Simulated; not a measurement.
**Ca2H3F (built on the sites of a database entry of Ca2H3Br): phonon inputs changed**

Wanted: the effect of changed and faulty phonon settings on Ca2H3F (built on the sites of a database entry of Ca2H3Br).

Calculated with an electronic-structure code; DFT RPBE, scalar-relativistic, plane waves, PAW.

The structure was built from a prototype and need not be the compound's stable phase.

## Step 1: Set-up

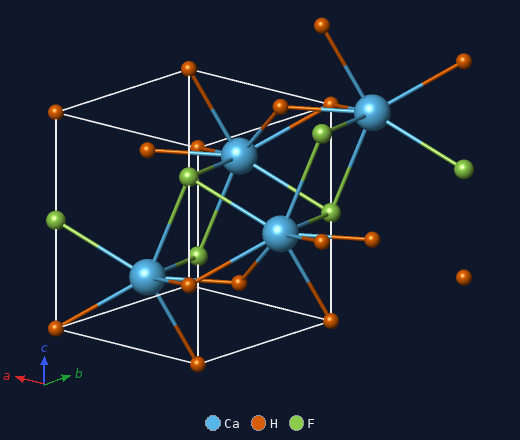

Start, viewed from a free direction; calcium blue, hydrogen orange, fluorine green. 1×2×1 cells are drawn. Bonds to atoms that aren't drawn are left out. Some periodic images of atoms are drawn too.

## Step 2: Linear response at the zone centre

The cell comes from relaxations at this level that are not shown. The zone centre comes first: it holds the modes that light can see, as far as symmetry allows. The response to a homogeneous field gives the Born charges and the dielectric tensor, and its change with displacement the Raman tensors.

File input.yaml:

```yaml
crystal:
  lattice:
    - [3.78546522, 2.8981e-06, 0.0]
    - [-1.8927351198, 3.2783075966, 0.0]
    - [0.0, 0.0, 5.9327754861]
  atoms:
    - { symbol: Ca, position: [0.6666666667, 0.3333333333, 0.2258894908] }
    - { symbol: Ca, position: [0.3333333333, 0.6666666667, 0.7741105092] }
    - { symbol: H, position: [0.6666666667, 0.3333333333, 0.8130531119] }
    - { symbol: H, position: [0.3333333333, 0.6666666667, 0.1869468881] }
    - { symbol: H, position: [0.0, 0.0, 0.0] }
    - { symbol: F, position: [0.0, 0.0, 0.5] }
kpoints:
  mp_grid: { grid: [9, 9, 4] }
hamiltonian:
  xc: rpbe
scf:
  occupations: { method: fixed }
output:
  eigenvalues: true
phonons:
  method: dfpt
  dielectric: true
  rigid_motions: translations
  raman: true
```

Run with:

```sh
> dft run input.yaml --threads 8 --pin off --max-ram 14336MiB --backend cpu --events-out ev --progress --plain --runs-dir out
```

Numbers of over 12 decimals in the logs are rounded to 6 here.

The log of the run:

```text
Engine: dft, aarch64-unknown-linux-gnu
Pseudopotentials: kind: paw
Pseudopotential: Ca, paw, valence charge 10, recommended cutoff 420 eV (normal), Ca.paw
Pseudopotential: H, paw, valence charge 1, recommended cutoff 420 eV (normal), H.paw
Pseudopotential: F, paw, valence charge 7, recommended cutoff 420 eV (normal), F.paw
Functional definition: RPBE
  parameter kappa = 0.804
  parameter beta = 0.066725
  exchange = rpbe_x(kappa = kappa, mu = beta*pi^2/3)
  correlation = pbe_c(beta = beta)
Crystal: 6 atoms, lattice volume = 73.625 Å³
Basis set: ecut = 420 eV, 1459 PW (Γ), exchange–correlation on 54×54×80 points (8 copies of the dense FFT grid, shifted against one another)
Bands: 21, of which v1, the nominal top of the filled ones, is band 15 counted from 1 (14 counted from 0)
Symmetry: 12 space group operations
k-points: 95 of 324 (irreducible under 2 space group operations, time reversal used)
Non-local potential: Ca, projectors of the file, l = 0: 3, l = 1: 2, l = 2: 2
Non-local potential: H, projectors of the file, l = 0: 2, l = 1: 1
Non-local potential: F, projectors of the file, l = 0: 2, l = 1: 2, l = 2: 1
PAW form: soft (Blöchl's): semilocal exchange-correlation on the pseudo side does not see the compensation charge
PAW frozen core: Ca, regenerated for the run's functional, and the local potential with it (the file was generated under x = pbe(κ = 0.804, μ = 0.219515), c = pbe(β = 0.066725))
PAW frozen core: F, regenerated for the run's functional, and the local potential with it (the file was generated under x = pbe(κ = 0.804, μ = 0.219515), c = pbe(β = 0.066725))
PAW one-centre angular grid: Ca, 110 points (default); XC on 64 Gauss nodes
PAW one-centre angular grid: H, 110 points (default); XC on 64 Gauss nodes
PAW one-centre angular grid: F, 110 points (default); XC on 64 Gauss nodes
Initial density: superposition of atomic densities (neutral atoms: chi_scale 0, normalization atom), corrected by the library's trained network
Initial wavefunctions: pseudopotential atomic-orbital guess
Functional: x = rpbe, c = pbe(β = 0.066725)
SCF iter   1: F=—  HF=-4505.511406 eV  |F-HF|=—  |Δ(HF+E_count)|=         —  Δρ=5.52e-3  dr2=2.03e-2  ethr=1.77e-3  ⟨swp⟩=4.1  Hψ=8659  notcnv=0  defer=233
preconditioner: auto → Resta (q_TF=auto, 2.349 Å⁻¹)  ε∞=4.3  [insulator: Δε(μ)=1.808 eV  Ē_g=8.204 eV  n_scr=22 (ndim 8)  ℏωp=15.0 eV  f_vac=0.000  ε∞_Penn≈4.3]
SCF iter   2: F=—  HF=-4505.509383 eV  |F-HF|=—  |Δ(HF+E_count)|=   2.02e-3  Δρ=2.78e-3  dr2=4.70e-3  ethr=6.77e-5  ⟨swp⟩=2.0  Hψ=3495  notcnv=0  defer=375
SCF iter   3: F=—  HF=-4505.509136 eV  |F-HF|=—  |Δ(HF+E_count)|=   2.47e-4  Δρ=1.20e-3  dr2=1.24e-3  ethr=1.57e-5  ⟨swp⟩=2.0  Hψ=2580  notcnv=0  defer=377
SCF iter   4: F=—  HF=-4505.509241 eV  |F-HF|=—  |Δ(HF+E_count)|=   1.06e-4  Δρ=2.67e-4  dr2=4.79e-5  ethr=4.15e-6  ⟨swp⟩=2.0  Hψ=2612  notcnv=0  defer=377
SCF iter   5: F=—  HF=-4505.509287 eV  |F-HF|=—  |Δ(HF+E_count)|=   4.53e-5  Δρ=6.17e-5  dr2=3.37e-6  ethr=1.60e-7  ⟨swp⟩=2.0  Hψ=3062  notcnv=0  defer=320
SCF iter   6: F=—  HF=-4505.509292 eV  |F-HF|=—  |Δ(HF+E_count)|=   4.99e-6  Δρ=1.48e-5  dr2=3.00e-7  ethr=1.12e-8  ⟨swp⟩=2.0  Hψ=3073  notcnv=0  defer=190
SCF iter   7: F=—  HF=-4505.509292 eV  |F-HF|=—  |Δ(HF+E_count)|=   2.62e-8  Δρ=6.70e-6  dr2=3.09e-8  ethr=9.98e-10  ⟨swp⟩=2.0  Hψ=3028  notcnv=0  defer=159
SCF iter   8: F=—  HF=-4505.509292 eV  |F-HF|=—  |Δ(HF+E_count)|=   4.43e-8  Δρ=1.33e-6  dr2=1.51e-9  ethr=1.03e-10  ⟨swp⟩=2.0  Hψ=3007  notcnv=0  defer=159
SCF iter   9: F=-4505.509292 eV  HF=-4505.509292 eV  |F-HF|=6.37e-11  |Δ(HF+E_count)|=   1.40e-9  Δρ=3.12e-7  dr2=5.29e-11  ethr=1.00e-12  ⟨swp⟩=11.3  Hψ=15616  notcnv=0
SCF 1 converged in 9 iterations: F = -4505.509292 eV  dr2 = 5.29e-11
  greatest PAW one-centre occupation: 0.995 electrons in one spin orbital (limit 2), on the Ca atom at site 1 (counted from 0), in its partial waves of l = 0
NSCF: frozen V_eff on 4 k-points
DFPT response loops at Γ: preconditioner auto → Resta (q_TF=auto, 2.349 Å⁻¹)  ε∞=5.9 (no band partly filled); β = 1.00, the filter's whole step (`scf.mixing.beta` (0.50) is not read by the response loops at its default; to damp them type it under 1.00, their step now; it binds the ground state too); Broyden in place of MSR1
── the response to a field inside a basis, on 12×12×8 k-points: an SCF that follows is theirs, and a resumed run solves both again ──
Bands: 16, of which v1, the nominal top of the filled ones, is band 15 counted from 1 (14 counted from 0)
k-points: 312
Initial density: handed on by an earlier stage of this run
Initial wavefunctions: pseudopotential atomic-orbital guess (no wavefunctions were taken with the density)
Eigensolver: Dense (312 Hₖ)
SCF iter   1: F=—  HF=-4505.505184 eV  |F-HF|=—  |Δ(HF+E_count)|=         —  Δρ=3.20e-4  dr2=1.84e-5  ethr=1.00e-1
preconditioner: auto → Resta (q_TF=auto, 2.349 Å⁻¹)  ε∞=5.6  [insulator: Δε(μ)=1.787 eV  Ē_g=6.999 eV  n_scr=22 (ndim 8)  ℏωp=15.0 eV  f_vac=0.000  ε∞_Penn≈5.6]
SCF iter   2: F=—  HF=-4505.505193 eV  |F-HF|=—  |Δ(HF+E_count)|=   8.30e-6  Δρ=1.40e-4  dr2=5.21e-6  ethr=6.13e-8
SCF iter   3: F=—  HF=-4505.505196 eV  |F-HF|=—  |Δ(HF+E_count)|=   3.94e-6  Δρ=6.56e-5  dr2=7.76e-7  ethr=1.74e-8
SCF iter   4: F=—  HF=-4505.505198 eV  |F-HF|=—  |Δ(HF+E_count)|=   1.30e-6  Δρ=6.69e-6  dr2=2.95e-8  ethr=2.59e-9
SCF iter   5: F=—  HF=-4505.505198 eV  |F-HF|=—  |Δ(HF+E_count)|=   3.11e-8  Δρ=8.77e-7  dr2=3.95e-10  ethr=9.85e-11
SCF iter   6: F=-4505.505198 eV  HF=-4505.505198 eV  |F-HF|=2.73e-11  |Δ(HF+E_count)|=  6.66e-10  Δρ=1.77e-7  dr2=1.70e-11  ethr=1.32e-12
SCF 1 converged in 6 iterations: F = -4505.505198 eV  dr2 = 1.70e-11
DFPT response loops at Γ: preconditioner auto → Resta (q_TF=auto, 2.349 Å⁻¹)  ε∞=5.8 (no band partly filled); β = 1.00, the filter's whole step (`scf.mixing.beta` (0.50) is not read by the response loops at its default; to damp them type it under 1.00, their step now; it binds the ground state too); Broyden in place of MSR1
DFPT response loops at Γ: mixed as the last ones told, above
SCF converged after 9 iterations
Free energy (F): -4505.509292 eV
Harris-Foulkes:  -4505.509292 eV  (|F-HF|=6.37e-11)
Internal energy: -4505.509292 eV  (E = F + TS)
E sigma→0 (E₀):  -4505.509292 eV
Fermi energy:    7.114073 eV
--- Per-component energies (eV) ---
  E_band       = -322.895248
  E_kinetic    = 806.133402
  E_local      = -2046.375681  (includes V_loc(G=0)·N_el)
  E_nonlocal   = 201.029346
  E_hartree    = 697.345365
  E_xc         = -385.950618
  E_vxc        = -483.697033  (∫ρ·V_xc dr)
  E_paw        = -1927.167455  (= ΣΔE_a)
  E_vpaw       = -194.674568  (= ΣTr[D̂ρ^β])
  E_aug_tail   = -0.001576  (compensation charges beyond the density's cutoff)
  E_ewald      = -1850.396784
  E_core_change = -0.125292  (= ΣΔE_core)
  E_smearing   = -0.000000  (= −TS)
  E_closure    = 0.000000  (closes the sum)
  Σ components = -4505.509292   (vs F -4505.509292, Δ=0.00e0)
--- Band table (eV; the first three rows and the last of 95) ---
  k-point 0: bands = [... 11 lower, 1.4187, 1.4187, 3.7460, 6.7799, 9.9933, 10.0748, 10.0748, 10.1966, ... 2 higher]
  k-point 1: bands = [... 11 lower, 1.4166, 1.5754, 3.4652, 6.9193, 9.5417, 9.8763, 9.8763, 10.3141, ... 2 higher]
  k-point 2: bands = [... 11 lower, 1.4144, 2.2351, 2.9638, 7.1141, 9.0408, 9.7475, 9.7475, 10.4134, ... 2 higher]
  k-point 94: bands = [... 11 lower, 1.2515, 2.6971, 3.8022, 4.5806, 8.9561, 9.6604, 10.0924, 10.9218, ... 2 higher]
--- Phonons (Γ-DFPT): 8 representative perturbations + reference, on 95 of 324 k-points (Σ response iterations 31) ---
  k mesh reduced under 2 symmetry operations, with k and −k counted as one. Each operation leaves every solved perturbation unchanged. A smaller set is not considered because the run solves the response to a homogeneous field
  ASR residual: 2.239e-4 → 0.000e0 eV/Å²; symmetrization residual: 7.880e-5 eV/Å²
  ASR residual per site (eV/Å²): 1.45e-4 1.45e-4 3.32e-5 3.32e-5 8.48e-6 2.24e-4
  Γ frequencies (cm⁻¹): 0.00 0.00 0.00 93.01 93.01 128.91 138.02 138.02 194.42 581.09 581.09 651.52 727.64 830.37 1123.40 1123.40 1152.88 1152.88
  ε∞ (high-frequency dielectric tensor):
        4.373432    -0.000000     0.000000
       -0.000000     4.373432    -0.000000
       -0.000000    -0.000000     3.500367
  ε⁰ (static dielectric tensor: ions relaxed, cell fixed):
       28.132133     0.000000     0.000000
        0.000000    28.132133    -0.000000
        0.000000    -0.000000    30.239483
  ε⁰ − ε∞ (ionic part):
       23.758701     0.000000     0.000000
        0.000000    23.758701    -0.000000
        0.000000    -0.000000    26.739116
  softest optical mode at Γ: 93.01 cm⁻¹; the repairs (sum rule, projections) moved no ω² at Γ by more than (19.79 cm⁻¹)²
  Born effective charges Z* (e; rows j = field, columns β = displacement):
    site 0:
         2.32435   -0.00000   -0.00000
        -0.00000    2.32435   -0.00000
         0.00000   -0.00000    2.00158
    site 1:
         2.32435   -0.00000   -0.00000
        -0.00000    2.32435   -0.00000
        -0.00000   -0.00000    2.00158
    site 2:
        -1.01916    0.00000   -0.00000
         0.00000   -1.01916    0.00000
        -0.00000    0.00000   -0.79885
    site 3:
        -1.01916    0.00000   -0.00000
         0.00000   -1.01916    0.00000
        -0.00000    0.00000   -0.79885
    site 4:
        -1.25404    0.00000    0.00000
         0.00000   -1.25404    0.00000
        -0.00000    0.00000   -0.69264
    site 5:
        -1.35633    0.00000    0.00000
        -0.00000   -1.35633    0.00000
         0.00000    0.00000   -1.71284
  Z* charge neutrality: 2.068e-3 e pre-enforcement
  solved inside a basis spanned on kpoints, on 12×12×8 k-points transformed towards the longest dipole: ε∞ is read to err by 1.1e-2, Z* by 1.1e-2 e (field_mesh: kpoints solves on kpoints); Z* is corrected for what the basis lacks
  Raman tensors (in the event stream and the table raman_tensors.tsv): an entry may err by 1.1e-2 Å², one of the second-order susceptibility by 2.9e-20 pm/V (basis, points and sum rule); their sum over the sites missed zero by 1.776e-15 Å² ahead of its enforcement
  optical modes at Γ without the LO–TO term, one row a degenerate level:
      ω (cm⁻¹)  modes    IR ((D/Å)²/amu)  static Raman (Å⁴/amu)  depolarisation
         93.01      2            10.5541                 0.0000               —
        128.91      1            14.1126                 0.0000               —
        138.02      2             0.0000                 0.1103           0.750
        194.42      1             0.0000                27.7550           0.705
        581.09      2           131.2102                 0.0000               —
        651.52      1            26.5927                 0.0000               —
        727.64      1             0.0000              1718.0947           0.040
        830.37      1             7.6619                 0.0000               —
       1123.40      2             0.0000                27.8908           0.750
       1152.88      2            42.2231                 0.0000               —
  optical modes at Γ + LO–TO along q̂ = [1.0000, 0.0000, 0.0000]:
      ω (cm⁻¹)  modes    IR ((D/Å)²/amu)  static Raman (Å⁴/amu)  depolarisation
         93.01      1             5.2770                 0.0000               —
        128.91      1            14.1126                 0.0000               —
        138.02      2             0.0000                 0.1103           0.750
        150.69      1             0.8323                 0.0000               —
        194.42      1             0.0000                27.7550           0.705
        581.09      1            65.6051                 0.0000               —
        651.52      1            26.5927                 0.0000               —
        727.64      1             0.0000              1718.0947           0.040
        830.37      1             7.6619                 0.0000               —
        841.14      1            41.8168                 0.0000               —
       1123.40      2             0.0000                27.8908           0.750
       1152.88      1            21.1116                 0.0000               —
       1246.82      1            49.3446                 0.0000               —
  optical modes at Γ + LO–TO along q̂ = [0.0000, 1.0000, 0.0000]:
      ω (cm⁻¹)  modes    IR ((D/Å)²/amu)  static Raman (Å⁴/amu)  depolarisation
         93.01      1             5.2770                 0.0000               —
        128.91      1            14.1126                 0.0000               —
        138.02      2             0.0000                 0.1103           0.750
        150.69      1             0.8323                 0.0000               —
        194.42      1             0.0000                27.7550           0.705
        581.09      1            65.6051                 0.0000               —
        651.52      1            26.5927                 0.0000               —
        727.64      1             0.0000              1718.0947           0.040
        830.37      1             7.6619                 0.0000               —
        841.14      1            41.8168                 0.0000               —
       1123.40      2             0.0000                27.8908           0.750
       1152.88      1            21.1116                 0.0000               —
       1246.82      1            49.3446                 0.0000               —
  optical modes at Γ + LO–TO along q̂ = [0.0000, 0.0000, 1.0000]:
      ω (cm⁻¹)  modes    IR ((D/Å)²/amu)  static Raman (Å⁴/amu)  depolarisation
         93.01      2            10.5541                 0.0000               —
        138.02      2             0.0000                 0.1103           0.750
        194.42      1             0.0000                27.7550           0.705
        288.73      1             4.2729                 0.0000               —
        581.09      2           131.2102                 0.0000               —
        727.64      1             0.0000              1718.0947           0.040
        763.51      1             8.2134                 0.0000               —
        929.83      1            35.8810                 0.0000               —
       1123.40      2             0.0000                27.8908           0.750
       1152.88      2            42.2231                 0.0000               —
```

The job ended after 4.7 min (8 threads of Arm Neoverse V2, shared host; peak memory 3 GiB).

This step gave:

```
gap on the k-mesh                                       : 1.728 eV
volume per atom                                         : 12.27 Å³
sum-rule residual before enforcement                    : 2.24e-4 eV/Å²
miss of the charge sum rule                             : 0.002068 e
estimated error of the dielectric tensor                : 0.01125
estimated error of the Born charges                     : 0.01112 e
point group                                             : -3m
highest optical mode at the zone centre (no LO-TO term) : 1153 cm⁻¹
lowest optical zone-centre mode                         : 93.01 cm⁻¹
mean high-frequency dielectric constant                 : 4.082
largest Born charge (third of the trace)                : 2.217 e
mean static dielectric constant                         : 28.83
top of the zone-centre spectrum with the field          : 1247 cm⁻¹
```

Without the LO-TO term. Patterns of degenerate modes are one choice out of their space. The modes at Γ (shares of kinetic energy by element, %):

| mode | frequency (cm⁻¹) | symmetry | Ca % | H % | F % |
| --- | --- | --- | --- | --- | --- |
| 1 | 0.0 | acoustic | 78 | 3 | 19 |
| 2 | 0.0 | acoustic | 78 | 3 | 19 |
| 3 | 0.0 | acoustic | 78 | 3 | 19 |
| 4 | 93.0 | Eu | 19 | 0 | 81 |
| 5 | 93.0 | Eu | 19 | 0 | 81 |
| 6 | 128.9 | A2u | 21 | 3 | 76 |
| 7 | 138.0 | Eg | 99 | 1 | 0 |
| 8 | 138.0 | Eg | 99 | 1 | 0 |
| 9 | 194.4 | A1g | 97 | 3 | 0 |
| 10 | 581.1 | Eu | 2 | 98 | 0 |
| 11 | 581.1 | Eu | 2 | 98 | 0 |
| 12 | 651.5 | A2u | 0 | 95 | 4 |
| 13 | 727.6 | A1g | 3 | 97 | 0 |
| 14 | 830.4 | A2u | 0 | 98 | 1 |
| 15 | 1123.4 | Eg | 1 | 99 | 0 |
| 16 | 1123.4 | Eg | 1 | 99 | 0 |
| 17 | 1152.9 | Eu | 1 | 99 | 0 |
| 18 | 1152.9 | Eu | 1 | 99 | 0 |

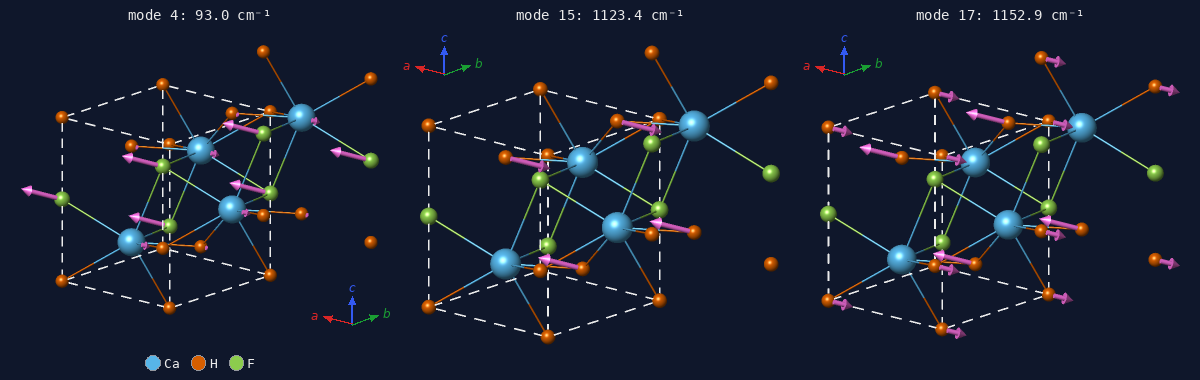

Displacement patterns of modes 4, 15 and 17 at Γ; arrows are exaggerated. Bonds to atoms that aren't drawn are left out. 1×2×1 cells are drawn. Some periodic images of atoms are drawn too.

Before it was imposed, the acoustic sum rule was missed by 2.2e-4 eV/Å² and the charge sum rule by 0.0021 e. Small misses are needed for a sound result but don't prove that mesh and cutoff are converged. The lowest optical mode is real, 93.0 cm⁻¹.

(Continued in part 2 of 3.)

[Logs are printed without paths, hosts, clocks, repeated set-up lines and the standing remarks that a program may print on its own settings, such as how far it seeks lower states.]

[Hosts, paths, dates, database ids (printed as entryN), source tags and the programs' standing remarks are cut or masked in the printed files.]
